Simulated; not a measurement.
A series of calculations on AlNH₃F

### Relaxation

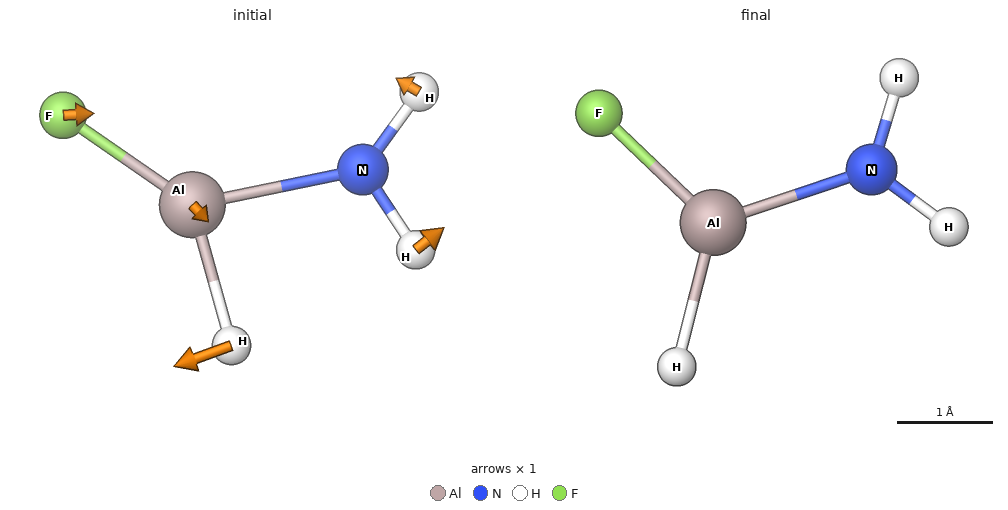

The structure of AlNH3F before (left) and after (right) a relaxation, at one scale. The orange arrows give the displacements, at their true length.

Style: ball-and-stick. Shown face on.

The run was meant to prepare an end point of a later path (reaction) calculation, from a guessed geometry; whether the relaxed structure still is that end point isn't judged here.

The calculation used an electronic-structure code, RKS PBE0-D4/def2-SVP.

Input file:
```yaml
crystal:
  periodic: [false, false, false]
  atoms:
    - { symbol: Al, position_ang: [0.33782, 0.017361, 0.027272] }
    - { symbol: "N", position_ang: [0.939138, -0.032495, 1.759976] }
    - { symbol: H, position_ang: [0.541017, -0.120404, 2.687937] }
    - { symbol: H, position_ang: [1.950548, 0.037626, 1.803499] }
    - { symbol: H, position_ang: [1.821548, 0.164932, -0.377444] }
    - { symbol: F, position_ang: [-1.167471, -0.06702, -0.65984] }
basis:
  gaussian: { orbitals: def2-SVP }
hamiltonian:
  xc: pbe0
  dispersion: d4
relax:
  f_tol: 0.03
  max_steps: 50
output:
  orbitals: {}
```

Launched with:
```bash
dft run input.yaml --threads 1 --pin off --max-ram 2048MiB --backend cpu --events-out ev --progress --plain --runs-dir out
```

Question: Describe what moved and what it gained.

Answer: After 6 accepted moves (7 points after the start) the energy has fallen by 67.2 kJ/mol. Largest force component: 2.3 eV/Å at the start, 0.023 eV/Å at the end. The line search rejected the trial step at point 4 of the run, counted from 0. H5 moves most after the best rigid fit: 0.66 Å. Largest moves by element: H 0.66 Å, F 0.34 Å, Al 0.26 Å, N 0.05 Å. Some distances before and after: Al1–N2 1.835 → 1.761 Å, Al1–H5 1.545 → 1.574 Å, Al1–F6 1.657 → 1.667 Å. Bond angles that change, for instance: N2–Al1–H5 86.3° → 122.7°, H5–Al1–F6 140.2° → 119.8°, N2–Al1–F6 133.5° → 117.5°.

### Relaxation

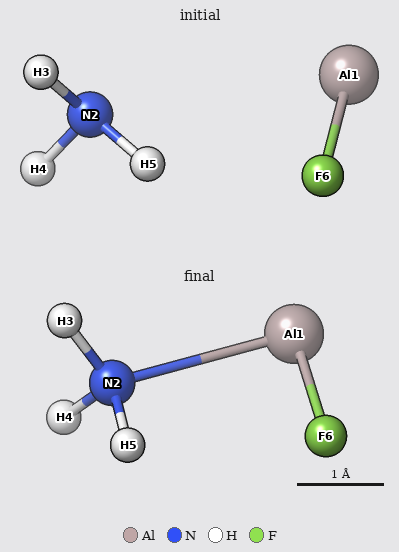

The structure of AlNH$_{3}$F before (top) and after (bottom) a relaxation, at one scale.

A ball-and-stick model, seen from a free direction.

The run was meant to prepare an end point of a later path (reaction) calculation, from a guessed geometry; whether the relaxed structure still is that end point isn't judged here.

All numbers below come from RKS PBE0-D4/def2-SVP. Settings: no spin polarisation; force threshold 0.03 eV/Å; at most 50 steps.

**What changed between the two?**

The energy falls by 7.76 kcal/mol in 8 geometry steps. Largest force component: 0.71 eV/Å at the start, 0.0065 eV/Å at the end. Al1 moves most after the best rigid fit: 0.64 Å. By element the largest moves are Al 0.64 Å, H 0.41 Å, N 0.29 Å, F 0.05 Å. Some distances before and after: Al1–N2 3.105 → 2.278 Å, N2–H5 1.038 → 1.022 Å, Al1–F6 1.699 → 1.710 Å. New bonds form, among them: Al1–N2 (3.11 → 2.28 Å).

### Path

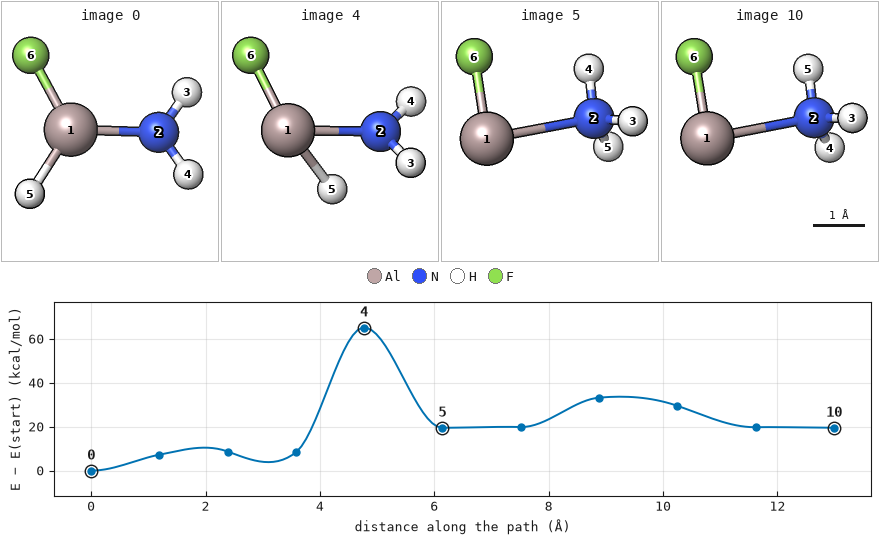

A search for the minimum-energy path of AlNH₃F by the nudged elastic band. Images are numbered from 0 (start) to 10 (end). A ball-and-stick model, seen at a tilt.

Level of theory: RKS PBE0-D4/def2-SVP. Settings: 9 movable images; climbing image; force threshold 0.05 eV/Å; iteration limit 60; starting path through a guess of the saddle point.

### Read off the barrier and say what moves.

The energy climbs by 65.2 kcal/mol to image 4 and then falls by 45.7 kcal/mol, so the end point sits at +19.5 kcal/mol. The path has more than one stage, and so few images may leave a stage unresolved. Breaking: Al1–H5 (1.57 → 1.71 at the top → 2.66 Å). Forming: N2–H5 (2.93 → 1.52 at the top → 1.02 Å). The band converged in 37 iterations. The largest component of the band force went from 19 to 0.044 eV/Å. The climbing image converged on the top of the path. Its vibrational analysis gives one imaginary mode (1373i cm⁻¹), as a transition state must have.

Cost: 3.9 min on 1 thread of Intel(R) Xeon(R) 6975P-C (Granite Rapids), with other jobs on the host, peak memory 0.14 GiB.
